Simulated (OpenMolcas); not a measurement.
**BH2 (boron dihydride), step by step**

Wanted: a series of 9 runs (ROHF/3-21G, CASSCF(5,6)/3-21G, CASPT2(5,6)/3-21G, CASPT2[IPEA 0](5,6)/3-21G, SC-NEVPT2(5,6)/3-21G, PC-NEVPT2(5,6)/3-21G, MC-PDFT[tPBE](5,6)/3-21G, MRCI(5,6)/3-21G, and more) of BH2 (boron dihydride). 

The results are computed with OpenMolcas 26.06.

1 further run of the same task is left out (set aside as unsound or not needed).

## 1. Starting point

BH2: 3 atoms, total charge 0, spin state doublet. SMILES: `[BH2]`. The B1–H3 distance was set to 1.739 Å, away from the relaxed value. At this shape a bond of the SMILES string is far longer than usual.

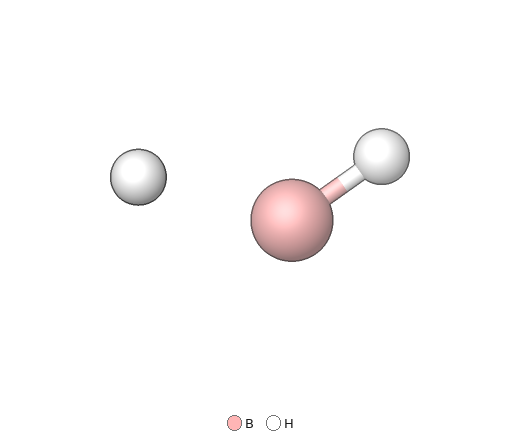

Viewed from a chosen angle; boron pink, hydrogen white.

## 2. The energy at ROHF/3-21G (run 1)

Contents of step1.input:

```
&GATEWAY
  BasLib
  $CurrDir
  Coord
  3
  bohr
  B      1.25803226     0.30278326     0.73282823
  H      1.29049775     2.47889738     0.98291459
  H     -1.02585672    -1.54785577    -0.73629399
  Basis
  3-21G
  Group
  NoSym

&SEWARD

&SCF
  UHF
  Spin
  2
  PrOrbitals
  1 1

&RASSCF
  FileOrb
  $Project.UnaOrb
  Spin
  2
  Nactel
  1 0 0
  Inactive
  3
  Ras2
  1
  OutOrbitals
  Canonical
  OrbListing
  Nothing
```

The basis set 3-21G is read from a file made from the Basis Set Exchange's data (not shown).

The run is started by

```
export MOLCAS_MEM=1860
pymolcas step1.input > step1.log
```

Standard output:

```text
--- Start Module: gateway ---
[...]
--- Stop Module: gateway /rc=_RC_ALL_IS_WELL_ ---
[...]
      Basis functions           13
[...]
--- Start Module: scf ---
[...]
       Convergence after  12 Iterations
[...]
::    Total SCF energy                                -25.5361321392
[...]
      Total spin, S                                     0.5007213503
[...]
--- Stop Module: scf /rc=_RC_ALL_IS_WELL_ ---
[...]
--- Start Module: rasscf ---
[...]
      Number of active orbitals                  1
[...]
      Spin quantum number                      0.5
[...]
      Active orbitals                            1
[...]
      Number of CSFs                             1
[...]
      Number of root(s) required                 1
[...]
      Convergence after  7 iterations
[...]
      printout of CI-coefficients larger than  0.05 for root  1
      energy=     -25.535708
      conf/sym  1     Coeff  Weight
             1  u   1.00000 1.00000
      Natural orbitals and occupation numbers for root  1
      sym 1:   1.000000
      ************************************************************************************************************************
      *                                                    Final results                                                     *
[...]
::    RASSCF root number  1 Total energy:    -25.53570802
[...]
      Total electronic charge=    7.000000
      Total            charge=   -0.000000
[...]
      Dipole Moment (debye):
      Origin of the operator (angstrom)=    0.5735    0.1736    0.3379
                   X=  2.8317E-01               Y=  7.2612E-01               Z=  2.3510E-01           Total=  8.1407E-01
      Quadrupole Moment (debye*angstrom):
[...]
--- Stop Module: rasscf /rc=_RC_ALL_IS_WELL_ ---
[...]
```

Run time: 4.2 s. Hardware: 1 thread of AMD EPYC 7R43 (Zen 3), shared host; peak memory 0.37 GiB.

## 3. A single-point energy at CASSCF(5,6)/3-21G (run 2)

Contents of step2.inp:

```
&GATEWAY
  BasLib = $CurrDir
  Coord
  3
  bohr
  B      1.25803226     0.30278326     0.73282823
  H      1.29049775     2.47889738     0.98291459
  H     -1.02585672    -1.54785577    -0.73629399
  Basis = 3-21G
  Group = NoSym

&SEWARD

&RASSCF
  FileOrb = $CurrDir/step1.RasOrb
  Spin = 2
  Nactel = 5 0 0
  Inactive = 1
  Ras2 = 6
  OrbListing = Nothing
  OrbAppear = Compact
```

The basis set 3-21G is read from a file made from the Basis Set Exchange's data (not shown).

The run is started by

```
export MOLCAS_MEM=1860
pymolcas step2.inp > step2.log
```

Standard output:

```text
--- Start Module: gateway ---
[...]
--- Stop Module: gateway /rc=_RC_ALL_IS_WELL_ ---
--- Start Module: seward ---
[...]
      Basis functions           13
--- Stop Module: seward /rc=_RC_ALL_IS_WELL_ ---
[...]
--- Start Module: rasscf ---
[...]
      Number of active orbitals                  6
[...]
      Spin quantum number                      0.5
[...]
      Active orbitals                            6
[...]
      Number of CSFs                           210
[...]
      Number of root(s) required                 1
[...]
      Convergence after 11 iterations
[...]
      printout of CI-coefficients larger than  0.05 for root  1
      energy=     -25.586001
      conf/sym  111111     Coeff  Weight
             1  22u000   0.97105 0.94295
            14  2020u0   0.07326 0.00537
            34  2u0020  -0.06949 0.00483
            52  20u020   0.16411 0.02693
            75  02u002   0.07166 0.00514
      Natural orbitals and occupation numbers for root  1
      sym 1:   1.975676   1.920092   0.996395   0.017898   0.073586   0.016353
      ************************************************************************************************************************
      *                                                    Final results                                                     *
[...]
::    RASSCF root number  1 Total energy:    -25.58600099
[...]
      Total electronic charge=    7.000000
      Total            charge=   -0.000000
[...]
      Dipole Moment (debye):
      Origin of the operator (angstrom)=    0.5735    0.1736    0.3379
                   X=  1.2301E-01               Y=  6.3177E-01               Z=  1.3586E-01           Total=  6.5782E-01
      Quadrupole Moment (debye*angstrom):
[...]
--- Stop Module: rasscf /rc=_RC_ALL_IS_WELL_ ---
[...]
```

Wall time 3.6 s (1 thread of AMD EPYC 7R43 (Zen 3), shared host); peak memory 0.37 GiB.

Runs 3 to 4 aren't shown in full; the table further down has their settings and results.

## 4. The energy at SC-NEVPT2(5,6)/3-21G (run 5)

Contents of step5.input:

```
&GATEWAY
  BASLIB=$CurrDir
  COORD
  3
  bohr
  B      1.25803226     0.30278326     0.73282823
  H      1.29049775     2.47889738     0.98291459
  H     -1.02585672    -1.54785577    -0.73629399
  BASIS=3-21G
  GROUP=NoSym

&SEWARD

&RASSCF
  FILEORB=$CurrDir/step2.RasOrb
  SPIN=2
  NACTEL=5 0 0
  INACTIVE=1
  RAS2=6
  ORBLISTING=Nothing
  ORBAPPEAR=Compact

&CASPT2
  SC-NEVPT2
  FROZEN=1
```

The basis set 3-21G is read from a file made from the Basis Set Exchange's data (not shown).

The run is started by

```
export MOLCAS_MEM=1860
pymolcas step5.input > step5.log
```

Standard output:

```text
--- Start Module: gateway ---
[...]
--- Stop Module: gateway /rc=_RC_ALL_IS_WELL_ ---
[...]
      Basis functions           13
[...]
--- Start Module: rasscf ---
[...]
      Number of active orbitals                  6
[...]
      Spin quantum number                      0.5
[...]
      Active orbitals                            6
[...]
      Number of CSFs                           210
[...]
      Number of root(s) required                 1
[...]
      Convergence after  4 iterations
[...]
      printout of CI-coefficients larger than  0.05 for root  1
      energy=     -25.586001
      conf/sym  111111     Coeff  Weight
             1  22u000  -0.97106 0.94295
            14  2020u0  -0.07326 0.00537
            34  2u0020   0.06948 0.00483
            52  20u020  -0.16410 0.02693
            75  02u002  -0.07167 0.00514
      Natural orbitals and occupation numbers for root  1
      sym 1:   1.975676   1.920098   0.996396   0.017896   0.073580   0.016354
      ************************************************************************************************************************
      *                                                    Final results                                                     *
[...]
::    RASSCF root number  1 Total energy:    -25.58600099
[...]
      Total electronic charge=    7.000000
      Total            charge=   -0.000000
[...]
      Dipole Moment (debye):
      Origin of the operator (angstrom)=    0.5735    0.1736    0.3379
                   X=  1.2298E-01               Y=  6.3175E-01               Z=  1.3584E-01           Total=  6.5779E-01
      Quadrupole Moment (debye*angstrom):
[...]
--- Stop Module: rasscf /rc=_RC_ALL_IS_WELL_ ---
[...]
--- Start Module: caspt2 ---
[...]
 ###    WARNING: User changed nr of frozen orbitals.                         ###
 ###############################################################################
[...]
      E2 (Variational):          -0.0115161739
[...]
      E2 (Variational):          -0.0112609287
      Total energy:             -25.5972619172
[...]
      Reference weight:           0.99527
[...]
::    SC-NEVPT2 Root  1     Total energy:    -25.59726192
[...]
--- Stop Module: caspt2 /rc=_RC_ALL_IS_WELL_ ---
[...]
```

Wall time 4.2 s (1 thread of AMD EPYC 7R43 (Zen 3), shared host); peak memory 0.37 GiB.

Runs 6 to 8 aren't shown in full; the table further down has their settings and results.

## 5. The energy at MRACPF(5,6)/3-21G (run 9)

Contents of step9.inp:

```
* BH2 MR-ACPF
&GATEWAY
BasLib=$CurrDir
Coord
3
bohr
B      1.25803226     0.30278326     0.73282823
H      1.29049775     2.47889738     0.98291459
H     -1.02585672    -1.54785577    -0.73629399
Basis=3-21G
Group=NoSym
&SEWARD
&RASSCF
FileOrb=$CurrDir/step2.RasOrb
Spin=2
Nactel=5 0 0
Inactive=1
Ras2=6
OrbListing=Nothing
OrbAppear=Compact
&MOTRA
LumOrb
Frozen=1
&GUGA
Electrons=5
Spin=2
Inactive=0
Active=6
CIAll=1
&MRCI
ACPF
```

The basis set 3-21G is read from a file made from the Basis Set Exchange's data (not shown).

The run is started by

```
export MOLCAS_MEM=1860
pymolcas step9.inp > step9.log
```

Standard output:

```text
--- Start Module: gateway ---
[...]
--- Stop Module: gateway /rc=_RC_ALL_IS_WELL_ ---
[...]
      Basis functions           13
[...]
      Number of active orbitals                  6
[...]
      Spin quantum number                      0.5
[...]
      Active orbitals                            6
[...]
      Number of CSFs                           210
[...]
      Number of root(s) required                 1
[...]
      Convergence after  4 iterations
[...]
      printout of CI-coefficients larger than  0.05 for root  1
      energy=     -25.586001
      conf/sym  111111     Coeff  Weight
             1  22u000  -0.97106 0.94295
            14  2020u0  -0.07326 0.00537
            34  2u0020   0.06948 0.00483
            52  20u020  -0.16410 0.02693
            75  02u002  -0.07167 0.00514
      Natural orbitals and occupation numbers for root  1
      sym 1:   1.975676   1.920098   0.996396   0.017896   0.073580   0.016354
      ************************************************************************************************************************
      *                                                    Final results                                                     *
[...]
::    RASSCF root number  1 Total energy:    -25.58600099
[...]
      Dipole Moment (debye):
      Origin of the operator (angstrom)=    0.5735    0.1736    0.3379
                   X=  1.2298E-01               Y=  6.3175E-01               Z=  1.3584E-01           Total=  6.5779E-01
      Quadrupole Moment (debye*angstrom):
[...]
      *** WARNING: Default frozen orbitals is overwritten by user input.
      *** Default values:   1
[...]
--- Start Module: guga ---
[...]
--- Stop Module: guga /rc=_RC_ALL_IS_WELL_ ---
--- Start Module: mrci ---
[...]
       USE THE DEFAULT ACPF G-VALUE GFAC=  0.40000000000000002
[...]
    MR ACPF CALCULATION.
[...]
            REFERENCE CI ENERGY:   -25.58600099
[...]
        ACPF CORRELATION ENERGY:    -0.01610981
                    ACPF ENERGY:   -25.60211080
[...]
      Total electronic charge=    7.000000
      Total            charge=   -0.000000
[...]
  ACPF State   1     Total energy:    -25.60211080
[...]
--- Stop Module: mrci /rc=_RC_ALL_IS_WELL_ ---
[...]
```

It took 4.5 s on 1 thread of AMD EPYC 7R43 (Zen 3), shared host; peak memory 0.37 GiB.

## 6. The series

```
run                      level   active rule  inactive  energy (Eh)  dipole moment (D) of the reference  wall time
  1                 ROHF/3-21G             –         –   -25.535708                                0.81      4.2 s
  2          CASSCF(5,6)/3-21G  full valence         1   -25.586001                                0.66      3.6 s
  3          CASPT2(5,6)/3-21G  full valence         1   -25.598529                                0.66      3.3 s
  4  CASPT2[IPEA 0](5,6)/3-21G  full valence         1   -25.599050                                0.66      3.6 s
  5       SC-NEVPT2(5,6)/3-21G  full valence         1   -25.597262                                0.66      4.2 s
  6       PC-NEVPT2(5,6)/3-21G  full valence         1   -25.597517                                0.66      3.3 s
  7   MC-PDFT[tPBE](5,6)/3-21G  full valence         1   -25.667798                                0.66      3.6 s
  8            MRCI(5,6)/3-21G  full valence         1   -25.602017                                0.66      3.9 s
  9          MRACPF(5,6)/3-21G  full valence         1   -25.602111                                0.66      4.5 s
```

## 7. Results

| quantity | value |
| --- | --- |
| run 9, MRACPF(5,6)/3-21G: total energy | -25.60211 Eh |
| run 9, MRACPF(5,6)/3-21G: dipole moment (CASSCF density) | 0.66 D |

In words: Below the ROHF energy at the same shape and in the same basis (3-21G): CASSCF(5,6) -50.3 mEh; CASPT2(5,6) -62.8 mEh; CASPT2[IPEA 0](5,6) -63.3 mEh; SC-NEVPT2(5,6) -61.6 mEh; PC-NEVPT2(5,6) -61.8 mEh; MRCI(5,6) -66.3 mEh. Active-space methods hold only the correlation inside their space unless a perturbation or CI step follows. All runs together took 34 s, the longest 4.5 s.
